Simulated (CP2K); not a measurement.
# NEXAFS of cyclopentane from linear-response TDDFT, part 2 of 2

Wanted: line positions and strengths at the C K edge of cyclopentane.

CP2K 2026.2; core excitations of cyclopentane by linear-response TDDFT with core-valence separation.

So far. Step 4 (GW2X correction, C K edge): Against PBEh(45%) in aug-cc-pVDZ, the leading line moves by +5.93 eV, to 289.52 eV. Step 5 (Another functional, C K edge): Against PBEh(45%) in aug-cc-pVDZ, the leading line moves by +2.04 eV, to 285.63 eV; the strength of C1's goes from 0.0081 to 0.0101.

**6. GW2X on another functional, C K edge**

Level of this step: core excitations by linear-response TDDFT with core-valence separation, all-electron GAPW, BHandHLYP, GW2X correction of the core level (CP2K).

Changed: functional from PBEh(45%) to BHandHLYP and GW2X switched on. The orbitals of the earlier run with this functional and basis are copied in, so most of the SCF is skipped.

run.inp

```
&GLOBAL
  PROJECT mol
  RUN_TYPE ENERGY
  PRINT_LEVEL LOW
  PREFERRED_DIAG_LIBRARY SCALAPACK
&END GLOBAL
&FORCE_EVAL
  &DFT
    BASIS_SET_FILE_NAME EMSL_BASIS_SETS
    POTENTIAL_FILE_NAME POTENTIAL
    AUTO_BASIS RI_XAS MEDIUM
    CHARGE 0
    &MGRID
      CUTOFF 300
      REL_CUTOFF 50
      NGRIDS 5
    &END MGRID
    &QS
      METHOD GAPW
    &END QS
    &POISSON
      PERIODIC NONE
      PSOLVER WAVELET
    &END POISSON
    &SCF
      SCF_GUESS RESTART
      EPS_SCF 1.0E-07
      MAX_SCF 60
    &END SCF
    &XC
      &XC_FUNCTIONAL
        &HYB_GGA_XC_BHANDHLYP
        &END HYB_GGA_XC_BHANDHLYP
      &END XC_FUNCTIONAL
      &HF
        FRACTION 0.5
        &MEMORY
          MAX_MEMORY 6000
        &END MEMORY
      &END HF
    &END XC
    &XAS_TDP
      &DONOR_STATES
        DEFINE_EXCITED BY_INDEX
        ATOM_LIST 1
        STATE_TYPES 1s
        N_SEARCH 5
        LOCALIZE
      &END DONOR_STATES
      TAMM_DANCOFF T
      N_EXCITED 30
      GRID C 150 200
      &KERNEL
        RI_REGION 3
        &XC_FUNCTIONAL
          &HYB_GGA_XC_BHANDHLYP
          &END HYB_GGA_XC_BHANDHLYP
        &END XC_FUNCTIONAL
        &EXACT_EXCHANGE
          FRACTION 0.5
        &END EXACT_EXCHANGE
      &END KERNEL
      &GW2X
      &END GW2X
    &END XAS_TDP
    &LOCALIZE
    &END LOCALIZE
  &END DFT
  &SUBSYS
    &CELL
      ABC 12 12 12
      PERIODIC NONE
    &END CELL
    &TOPOLOGY
      &CENTER_COORDINATES
      &END CENTER_COORDINATES
    &END TOPOLOGY
    &COORD
      C     0.452924    0.861134    0.845378
      C     1.281308   -0.182245    0.072029
      C     0.240640   -1.160666   -0.542252
      C    -1.145068   -0.475050   -0.380170
      C    -0.835214    0.980574    0.017639
      H     0.212527    0.486045    1.853021
      H     0.980393    1.816766    0.970460
      H     2.015609   -0.694392    0.707907
      H     1.847732    0.317104   -0.727899
      H     0.256981   -2.134035   -0.034165
      H     0.467251   -1.358675   -1.598530
      H    -1.715619   -0.961799    0.424518
      H    -1.757795   -0.542743   -1.288892
      H    -0.641606    1.587854   -0.881304
      H    -1.660063    1.460130    0.562260
    &END COORD
    &KIND C
      BASIS_SET aug-cc-pVDZ
      POTENTIAL ALL
    &END KIND
    &KIND H
      BASIS_SET aug-cc-pVDZ
      POTENTIAL ALL
    &END KIND
  &END SUBSYS
&END FORCE_EVAL
```

Command:

```sh
$ OMP_NUM_THREADS=2 cp2k.psmp -i run.inp -o run.out
```

Numbers of over 12 decimals in the logs are rounded to 6 here.

The program printed:

```text
 [... SCF ...]
 Total energy:                                              -196.441632
 [...]
  # Start of calculations for donor state of type 1s for atom   1 of kind C
    The following localized MO(s) have been associated with the donor state(s)
    based on the overlap with the components of a minimal STO basis:
                                             Spin   MO index     overlap(sum)
                                                1          1          0.99061
[...]
4                        0.000001
      Final GW2X shift for this donor MO (eV):   3.474636
    Calculations done:
    First singlet XAS excitation energy (eV):                289.101321
    Ionization potentials for XPS (GW2X):                    291.404933
  !===========================================================================!
  !     End of TDDFPT driven X-rays absorption spectroscopy calculations      !
  !===========================================================================!
 ENERGY| Total FORCE_EVAL ( QS ) energy [hartree]           -195.171698
```

Run time: 30 s. Hardware: 2 threads of Arm Neoverse V1, shared host; peak memory 2.1 GiB.

The closing ENERGY line (-195.172 Ha) differs from the SCF total energy (-196.442 Ha); it is printed after the GW2X step and isn't used here.

Against PBEh(45%) in aug-cc-pVDZ, the leading line moves by +5.51 eV, to 289.10 eV.

```csv
atom,GW2X shift (eV),core ionisation energy (eV),leading line (eV),term value (eV)
C1,3.47,291.40,289.10,2.30
```

**7. Another basis, C K edge**

Changed: basis from aug-cc-pVDZ to pc-1.

run.inp

```
&GLOBAL
  PROJECT mol
  RUN_TYPE ENERGY
  PRINT_LEVEL LOW
  PREFERRED_DIAG_LIBRARY SCALAPACK
&END GLOBAL
&FORCE_EVAL
  &DFT
    BASIS_SET_FILE_NAME EMSL_BASIS_SETS
    POTENTIAL_FILE_NAME POTENTIAL
    AUTO_BASIS RI_XAS MEDIUM
    CHARGE 0
    &MGRID
      CUTOFF 300
      REL_CUTOFF 50
      NGRIDS 5
    &END MGRID
    &QS
      METHOD GAPW
    &END QS
    &POISSON
      PERIODIC NONE
      PSOLVER WAVELET
    &END POISSON
    &SCF
      SCF_GUESS ATOMIC
      EPS_SCF 1.0E-07
      MAX_SCF 60
    &END SCF
    &XC
      &XC_FUNCTIONAL
        &HYB_GGA_XC_PBEH
          _BETA 0.45
        &END HYB_GGA_XC_PBEH
      &END XC_FUNCTIONAL
      &HF
        FRACTION 0.45
        &MEMORY
          MAX_MEMORY 6000
        &END MEMORY
      &END HF
    &END XC
    &XAS_TDP
      &DONOR_STATES
        DEFINE_EXCITED BY_INDEX
        ATOM_LIST 1
        STATE_TYPES 1s
        N_SEARCH 5
        LOCALIZE
      &END DONOR_STATES
      TAMM_DANCOFF T
      N_EXCITED 30
      GRID C 150 200
      &KERNEL
        RI_REGION 3
        &XC_FUNCTIONAL
          &HYB_GGA_XC_PBEH
            _BETA 0.45
          &END HYB_GGA_XC_PBEH
        &END XC_FUNCTIONAL
        &EXACT_EXCHANGE
          FRACTION 0.45
        &END EXACT_EXCHANGE
      &END KERNEL
    &END XAS_TDP
    &LOCALIZE
    &END LOCALIZE
  &END DFT
  &SUBSYS
    &CELL
      ABC 12 12 12
      PERIODIC NONE
    &END CELL
    &TOPOLOGY
      &CENTER_COORDINATES
      &END CENTER_COORDINATES
    &END TOPOLOGY
    &COORD
      C     0.452924    0.861134    0.845378
      C     1.281308   -0.182245    0.072029
      C     0.240640   -1.160666   -0.542252
      C    -1.145068   -0.475050   -0.380170
      C    -0.835214    0.980574    0.017639
      H     0.212527    0.486045    1.853021
      H     0.980393    1.816766    0.970460
      H     2.015609   -0.694392    0.707907
      H     1.847732    0.317104   -0.727899
      H     0.256981   -2.134035   -0.034165
      H     0.467251   -1.358675   -1.598530
      H    -1.715619   -0.961799    0.424518
      H    -1.757795   -0.542743   -1.288892
      H    -0.641606    1.587854   -0.881304
      H    -1.660063    1.460130    0.562260
    &END COORD
    &KIND C
      BASIS_SET pc-1
      POTENTIAL ALL
    &END KIND
    &KIND H
      BASIS_SET pc-1
      POTENTIAL ALL
    &END KIND
  &END SUBSYS
&END FORCE_EVAL
```

The program printed:

```text
 [... SCF ...]
 Total energy:                                              -196.305500
 [...]
  # Start of calculations for donor state of type 1s for atom   1 of kind C
    The following localized MO(s) have been associated with the donor state(s)
    based on the overlap with the components of a minimal STO basis:
                                             Spin   MO index     overlap(sum)
                                                1          4          0.99816
    The next best overlap for spin 1 is 0.00000 for MO with index    1
    Mulliken population analysis retricted to the associated MO(s) yields:
                                                  Spin  MO index     charge
                                                     1         4      0.999
    Calculations done:
    First singlet XAS excitation energy (eV):                284.085439
  !===========================================================================!
  !     End of TDDFPT driven X-rays absorption spectroscopy calculations      !
  !===========================================================================!
 ENERGY| Total FORCE_EVAL ( QS ) energy [hartree]           -196.305500
```

It took 30 s on 2 threads; peak memory 1.1 GiB.

Against PBEh(45%) in aug-cc-pVDZ, the leading line moves by +0.49 eV, to 284.08 eV; the strength of C1's goes from 0.0081 to 0.0146. The next line of C1 over the strength cut lies 0.31 eV higher, against 0.46.

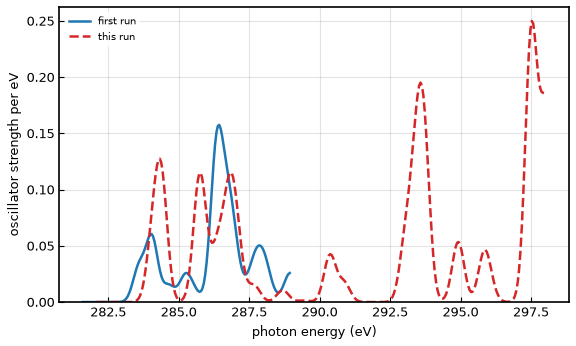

This run beside the first.

**8. The C K edge level by level**

| level | exact exchange (%) | C1 (eV) |
| --- | --- | --- |
| PBEh(45%) | 45 | 283.59 |
| BHandHLYP | 50 | 285.63 |
| PBEh(45%) + GW2X | 45 | 289.52 |
| BHandHLYP + GW2X | 50 | 289.10 |

Leading lines.

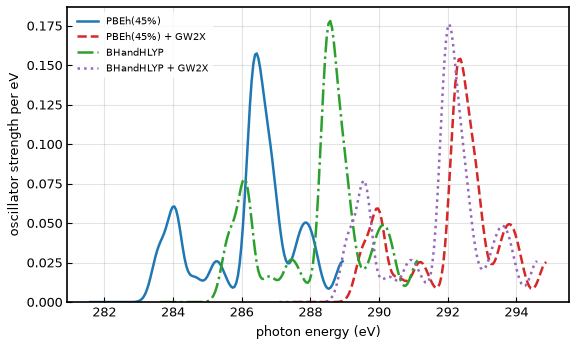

The spectrum at each level.

**9. What came out**

| Item | Value |
| --- | --- |
| C 1s ionisation energy, PBEh(45%) + GW2X | C1 291.44 eV |
| C K edge, leading lines, PBEh(45%) + GW2X | C1 289.52 eV |

**Reading.** With GW2X the ionisation energy of C1 follows the functional less (291.44 and 291.40 eV) than the term value does (1.92 and 2.30 eV). At the C K edge the leading line of C1 moves from 283.6 eV (PBEh(45%)) to 285.6 eV (BHandHLYP); with GW2X it lies at 289.5 eV (PBEh(45%)) and 289.1 eV (BHandHLYP). Lines are vertical, at one geometry, with no vibrational structure. GW2X ionisation energies and lines can be off by 1 to 2 eV either way, and a good line position may hide errors that cancel. Atoms with the same bonds but other surroundings in this conformer are left out. These values hold no scalar relativity, about 0.1 eV for C 1s. Rydberg lines, and the discretised continuum above threshold, depend on the basis and the box.

[Banner, clock and machine lines of the logs are left out without a mark of their own.]

[Logs are printed without paths, hosts, clocks, repeated set-up lines and the standing remarks that a program may print on its own settings, such as how far it seeks lower states.]

[Hosts, paths, dates, database ids (printed as entryN), source tags and the programs' standing remarks are cut or masked in the printed files.]
